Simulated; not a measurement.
## Geometry relaxation of AlNH4O2 (part 1 of 2)

- system: AlNH4O2, SMILES [NH2][Al]([OH])[OH]
- method: CCSDT/MINI, RHF, sfX2C

The geometry comes from this level: PBE0-D4/def2-TZVP. Figures and captions count atoms from 1; the log counts them from 0 in places.

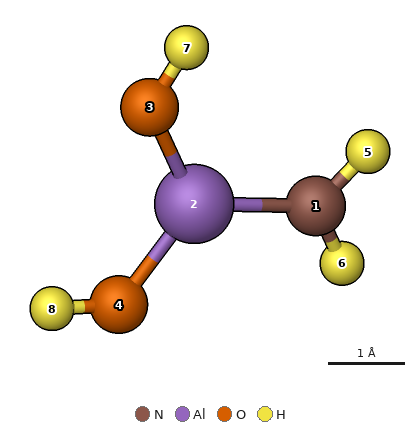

The input geometry (ball-and-stick view, seen at a tilt; atoms are numbered from 1 in the order of the input). Sticks mark near contacts. Bond lengths as drawn: Al–N 1.76 Å, Al–O 1.69 Å, H–N 1.01 Å and H–O 0.95 to 0.96 Å.

The input
```yaml
crystal:
  periodic: [false, false, false]
  atoms:
    - {symbol: "N", position_ang: [-0.453400, 1.370900, 0.159000]}
    - {symbol: Al, position_ang: [0.021900, -0.314300, -0.015200]}
    - {symbol: O, position_ang: [1.569400, -0.806100, -0.500900]}
    - {symbol: O, position_ang: [-1.140100, -1.496100, 0.324200]}
    - {symbol: H, position_ang: [0.132800, 2.170000, -0.009000]}
    - {symbol: H, position_ang: [-1.372600, 1.662000, 0.447700]}
    - {symbol: H, position_ang: [2.287000, -0.213800, -0.712700]}
    - {symbol: H, position_ang: [-0.952800, -2.429800, 0.251200]}
basis:
  gaussian:
    orbitals: MINI.json
hamiltonian:
  pseudopotentials: {relativity: scalar}
correlation:
  method: ccsdt
  diis_vectors: 3
accuracy: low
relax: {}
output: {orbitals: {seedname: orbitals}}
```

Machine: 1 thread of AMD EPYC (Zen 4), 64 GiB of memory available, shared host.

Launch command:
```bash
dft run job.yaml --threads 1 --pin off --max-ram 2610MiB --events-out events.jsonl --progress --plain --runs-dir runs
```

Output
```
The last accepted step is kept in runs//last_step.txt (removed where the run ends without a failure and the disk answers)
Functional definition: HF
  name "HF"
  exchange = exact_x
  correlation = 0
565 factors; integrals over basis functions are off by at most 1.6e-8 eV
mean field evaluation 1: about -12139.5823 eV, gradient 2.9e1 eV
mean field evaluation 2: about -12139.6090 eV, gradient 2.9e1 eV
mean field evaluation 4: about -12142.5562 eV, gradient 1.2e0 eV
mean field evaluation 8: about -12142.5629 eV, gradient 3.0e-2 eV
mean field evaluation 16: about -12142.5292 eV, gradient 1.5e-1 eV
mean field -12142.56291577 eV, -446.2309566297 hartree, gradient 9.7e-7 eV, S^2 0.000000; 0 other end points of the search recorded, 0 dependent functions left out
8 core orbitals not correlated: weight in the atoms' cores, before any rotation towards them, 0.999 or more for the frozen orbitals, at most 0.000 for the correlated occupied ones
reference -12142.56291577 eV, -446.2309566297 hartree; 12, 12 occupied and 8, 8 virtual orbitals, 565 factors
second order -3.78120755 eV of doubles, -0.00000000 eV of singles
cycle   1  -4.03744962 eV  change   -2.6e-1 eV  update   1.2e-1
cycle   2  -4.41718884 eV  change   -3.8e-1 eV  update   5.6e-2
cycle   3  -4.57252352 eV  change   -1.6e-1 eV  update   2.8e-2
cycle   4  -4.58783352 eV  change   -1.5e-2 eV  update   8.0e-3
cycle   5  -4.58785457 eV  change   -2.1e-5 eV  update   3.1e-3
cycle   6  -4.58515615 eV  change    2.7e-3 eV  update   1.4e-3
cycle   7  -4.58536964 eV  change   -2.1e-4 eV  update   7.0e-4
cycle   8  -4.58440085 eV  change    9.7e-4 eV  update   2.8e-4
cycle   9  -4.58419618 eV  change    2.0e-4 eV  update   1.4e-4
cycle  10  -4.58404689 eV  change    1.5e-4 eV  update   7.5e-5
cycle  11  -4.58399939 eV  change    4.8e-5 eV  update   3.9e-5
cycle  12  -4.58397591 eV  change    2.3e-5 eV  update   1.9e-5
cycle  13  -4.58396475 eV  change    1.1e-5 eV  update   1.1e-5
cycle  14  -4.58396047 eV  change    4.3e-6 eV  update   5.1e-6
cycle  15  -4.58395799 eV  change    2.5e-6 eV  update   2.8e-6
the calculation of the forces begins
relax step   1: F+E_penalty+E_count = -12147.14687376 eV  Δ(F+E_penalty+E_count) = +0.000e0 eV  max|allowed force component| = 5.892e0 eV/Å  Δτ_max = 0.0000 Å  (52 SCF iters, accepted)
these checks for a lower state are left out or cut short: starts, cluster_reference, orbital_swaps, neighbouring_geometries, increment
565 factors; integrals over basis functions are off by at most 1.5e-8 eV
mean field -12143.10560471 eV, -446.2509000805 hartree, gradient 2.4e-6 eV, S^2 0.000000; 0 other end points of the search recorded, 0 dependent functions left out
8 core orbitals not correlated: weight in the atoms' cores, before any rotation towards them, 1.000 or more for the frozen orbitals, at most 0.000 for the correlated occupied ones
reference -12143.10560471 eV, -446.2509000805 hartree; 12, 12 occupied and 8, 8 virtual orbitals, 565 factors
second order -4.11728581 eV of doubles, -0.00000000 eV of singles
cycle   1  -4.41223219 eV  change   -2.9e-1 eV  update   1.3e-1
cycle   2  -4.83836644 eV  change   -4.3e-1 eV  update   6.2e-2
cycle   3  -5.02223088 eV  change   -1.8e-1 eV  update   3.0e-2
cycle   4  -5.04096647 eV  change   -1.9e-2 eV  update   9.1e-3
cycle   5  -5.04196169 eV  change   -1.0e-3 eV  update   3.7e-3
cycle   6  -5.03918597 eV  change    2.8e-3 eV  update   1.7e-3
cycle   7  -5.03964015 eV  change   -4.5e-4 eV  update   9.2e-4
cycle   8  -5.03840621 eV  change    1.2e-3 eV  update   3.6e-4
cycle   9  -5.03811267 eV  change    2.9e-4 eV  update   1.9e-4
cycle  10  -5.03788828 eV  change    2.2e-4 eV  update   1.1e-4
cycle  11  -5.03780101 eV  change    8.7e-5 eV  update   5.5e-5
cycle  12  -5.03776135 eV  change    4.0e-5 eV  update   2.7e-5
cycle  13  -5.03774152 eV  change    2.0e-5 eV  update   1.7e-5
cycle  14  -5.03773402 eV  change    7.5e-6 eV  update   8.0e-6
cycle  15  -5.03773069 eV  change    3.3e-6 eV  update   4.5e-6
cycle  16  -5.03772858 eV  change    2.1e-6 eV  update   2.7e-6
the calculation of the forces begins
relax step   2: F+E_penalty+E_count = -12148.14333329 eV  Δ(F+E_penalty+E_count) = -9.965e-1 eV  max|allowed force component| = 9.635e-1 eV/Å  Δτ_max = 0.1053 Å  (44 SCF iters, accepted)
these checks for a lower state are left out or cut short: starts, cluster_reference, orbital_swaps, neighbouring_geometries, increment
565 factors; integrals over basis functions are off by at most 1.5e-8 eV
mean field evaluation 32: about -12143.0331 eV, gradient 1.2e-1 eV
mean field -12143.03318464 eV, -446.2482386919 hartree, gradient 2.5e-6 eV, S^2 0.000000; 0 other end points of the search recorded, 0 dependent functions left out
8 core orbitals not correlated: weight in the atoms' cores, before any rotation towards them, 1.000 or more for the frozen orbitals, at most 0.000 for the correlated occupied ones
reference -12143.03318464 eV, -446.2482386919 hartree; 12, 12 occupied and 8, 8 virtual orbitals, 565 factors
second order -4.21053074 eV of doubles, -0.00000000 eV of singles
cycle   1  -4.51340126 eV  change   -3.0e-1 eV  update   1.3e-1
cycle   2  -4.95409424 eV  change   -4.4e-1 eV  update   6.4e-2
cycle   3  -5.14796609 eV  change   -1.9e-1 eV  update   3.2e-2
cycle   4  -5.16824566 eV  change   -2.0e-2 eV  update   9.7e-3
cycle   5  -5.16959767 eV  change   -1.4e-3 eV  update   3.9e-3
cycle   6  -5.16679958 eV  change    2.8e-3 eV  update   1.9e-3
cycle   7  -5.16736718 eV  change   -5.7e-4 eV  update   1.0e-3
cycle   8  -5.16602348 eV  change    1.3e-3 eV  update   4.0e-4
cycle   9  -5.16569759 eV  change    3.3e-4 eV  update   2.2e-4
cycle  10  -5.16543657 eV  change    2.6e-4 eV  update   1.2e-4
cycle  11  -5.16533037 eV  change    1.1e-4 eV  update   6.3e-5
cycle  12  -5.16528244 eV  change    4.8e-5 eV  update   3.2e-5
cycle  13  -5.16525744 eV  change    2.5e-5 eV  update   2.0e-5
cycle  14  -5.16524804 eV  change    9.4e-6 eV  update   9.6e-6
cycle  15  -5.16524409 eV  change    4.0e-6 eV  update   5.4e-6
cycle  16  -5.16524122 eV  change    2.9e-6 eV  update   3.3e-6
cycle  17  -5.16524230 eV  change   -1.1e-6 eV  update   1.5e-6
the calculation of the forces begins
relax step   3: F+E_penalty+E_count = -12148.19842694 eV  Δ(F+E_penalty+E_count) = -5.509e-2 eV  max|allowed force component| = 1.513e-1 eV/Å  Δτ_max = 0.0518 Å  (35 SCF iters, accepted)
these checks for a lower state are left out or cut short: starts, cluster_reference, orbital_swaps, neighbouring_geometries, increment
565 factors; integrals over basis functions are off by at most 1.5e-8 eV
mean field -12143.00831401 eV, -446.2473247131 hartree, gradient 2.4e-6 eV, S^2 0.000000; 0 other end points of the search recorded, 0 dependent functions left out
8 core orbitals not correlated: weight in the atoms' cores, before any rotation towards them, 1.000 or more for the frozen orbitals, at most 0.000 for the correlated occupied ones
reference -12143.00831401 eV, -446.2473247131 hartree; 12, 12 occupied and 8, 8 virtual orbitals, 565 factors
second order -4.23055595 eV of doubles, -0.00000000 eV of singles
cycle   1  -4.53411819 eV  change   -3.0e-1 eV  update   1.3e-1
cycle   2  -4.97833993 eV  change   -4.4e-1 eV  update   6.5e-2
cycle   3  -5.17482253 eV  change   -2.0e-1 eV  update   3.2e-2
cycle   4  -5.19563560 eV  change   -2.1e-2 eV  update   9.9e-3
cycle   5  -5.19707487 eV  change   -1.4e-3 eV  update   4.0e-3
cycle   6  -5.19425660 eV  change    2.8e-3 eV  update   1.9e-3
cycle   7  -5.19485355 eV  change   -6.0e-4 eV  update   1.1e-3
cycle   8  -5.19347761 eV  change    1.4e-3 eV  update   4.2e-4
cycle   9  -5.19314415 eV  change    3.3e-4 eV  update   2.2e-4
cycle  10  -5.19287147 eV  change    2.7e-4 eV  update   1.3e-4
cycle  11  -5.19276003 eV  change    1.1e-4 eV  update   6.6e-5
cycle  12  -5.19270953 eV  change    5.0e-5 eV  update   3.3e-5
cycle  13  -5.19268280 eV  change    2.7e-5 eV  update   2.1e-5
cycle  14  -5.19267278 eV  change    1.0e-5 eV  update   1.0e-5
cycle  15  -5.19266851 eV  change    4.3e-6 eV  update   5.7e-6
cycle  16  -5.19266557 eV  change    2.9e-6 eV  update   3.5e-6
cycle  17  -5.19266676 eV  change   -1.2e-6 eV  update   1.6e-6
the calculation of the forces begins
relax step   4: F+E_penalty+E_count = -12148.20098077 eV  Δ(F+E_penalty+E_count) = -2.554e-3 eV  max|allowed force component| = 4.796e-2 eV/Å  Δτ_max = 0.0188 Å  (36 SCF iters, accepted)
these checks for a lower state are left out or cut short: starts, cluster_reference, orbital_swaps, neighbouring_geometries, increment
565 factors; integrals over basis functions are off by at most 1.5e-8 eV
mean field -12143.00640021 eV, -446.2472543825 hartree, gradient 2.4e-6 eV, S^2 0.000000; 0 other end points of the search recorded, 0 dependent functions left out
8 core orbitals not correlated: weight in the atoms' cores, before any rotation towards them, 1.000 or more for the frozen orbitals, at most 0.000 for the correlated occupied ones
reference -12143.00640021 eV, -446.2472543825 hartree; 12, 12 occupied and 8, 8 virtual orbitals, 565 factors
second order -4.23213100 eV of doubles, -0.00000000 eV of singles
cycle   1  -4.53546732 eV  change   -3.0e-1 eV  update   1.3e-1
cycle   2  -4.98004912 eV  change   -4.4e-1 eV  update   6.5e-2
cycle   3  -5.17680388 eV  change   -2.0e-1 eV  update   3.2e-2
cycle   4  -5.19770073 eV  change   -2.1e-2 eV  update   9.9e-3
cycle   5  -5.19914539 eV  change   -1.4e-3 eV  update   4.0e-3
cycle   6  -5.19632156 eV  change    2.8e-3 eV  update   1.9e-3
cycle   7  -5.19691979 eV  change   -6.0e-4 eV  update   1.1e-3
cycle   8  -5.19554021 eV  change    1.4e-3 eV  update   4.2e-4
cycle   9  -5.19520626 eV  change    3.3e-4 eV  update   2.2e-4
cycle  10  -5.19493209 eV  change    2.7e-4 eV  update   1.3e-4
cycle  11  -5.19482028 eV  change    1.1e-4 eV  update   6.6e-5
cycle  12  -5.19476955 eV  change    5.1e-5 eV  update   3.3e-5
cycle  13  -5.19474279 eV  change    2.7e-5 eV  update   2.1e-5
cycle  14  -5.19473264 eV  change    1.0e-5 eV  update   1.0e-5
cycle  15  -5.19472824 eV  change    4.4e-6 eV  update   5.8e-6
cycle  16  -5.19472517 eV  change    3.1e-6 eV  update   3.6e-6
cycle  17  -5.19472634 eV  change   -1.2e-6 eV  update   1.6e-6
the calculation of the forces begins
relax step   5: F+E_penalty+E_count = -12148.20112656 eV  Δ(F+E_penalty+E_count) = -1.458e-4 eV  max|allowed force component| = 2.453e-2 eV/Å  Δτ_max = 0.0036 Å  (37 SCF iters, accepted)
these checks for a lower state are left out or cut short: starts, cluster_reference, orbital_swaps, neighbouring_geometries, increment
565 factors; integrals over basis functions are off by at most 1.5e-8 eV
mean field -12143.00487399 eV, -446.2471982947 hartree, gradient 2.4e-6 eV, S^2 0.000000; 0 other end points of the search recorded, 0 dependent functions left out
8 core orbitals not correlated: weight in the atoms' cores, before any rotation towards them, 1.000 or more for the frozen orbitals, at most 0.000 for the correlated occupied ones
reference -12143.00487399 eV, -446.2471982947 hartree; 12, 12 occupied and 8, 8 virtual orbitals, 565 factors
second order -4.23338803 eV of doubles, -0.00000000 eV of singles
cycle   1  -4.53661515 eV  change   -3.0e-1 eV  update   1.3e-1
cycle   2  -4.98143228 eV  change   -4.4e-1 eV  update   6.5e-2
cycle   3  -5.17835606 eV  change   -2.0e-1 eV  update   3.2e-2
cycle   4  -5.19930298 eV  change   -2.1e-2 eV  update   9.9e-3
cycle   5  -5.20074992 eV  change   -1.4e-3 eV  update   4.0e-3
cycle   6  -5.19792349 eV  change    2.8e-3 eV  update   1.9e-3
cycle   7  -5.19852178 eV  change   -6.0e-4 eV  update   1.1e-3
cycle   8  -5.19714036 eV  change    1.4e-3 eV  update   4.2e-4
cycle   9  -5.19680587 eV  change    3.3e-4 eV  update   2.2e-4
cycle  10  -5.19653122 eV  change    2.7e-4 eV  update   1.3e-4
cycle  11  -5.19641891 eV  change    1.1e-4 eV  update   6.7e-5
cycle  12  -5.19636801 eV  change    5.1e-5 eV  update   3.3e-5
cycle  13  -5.19634104 eV  change    2.7e-5 eV  update   2.2e-5
cycle  14  -5.19633088 eV  change    1.0e-5 eV  update   1.0e-5
cycle  15  -5.19632650 eV  change    4.4e-6 eV  update   5.8e-6
cycle  16  -5.19632342 eV  change    3.1e-6 eV  update   3.6e-6
cycle  17  -5.19632446 eV  change   -1.0e-6 eV  update   1.6e-6
the calculation of the forces begins
mean field evaluation 64: about -12142.9646 eV, gradient 1.2e-1 eV
```

The run behind this (8 atoms in its input) took 19 s on one thread of AMD EPYC 9R14 (Zen 4). The machine was shared, and the program was a development build.
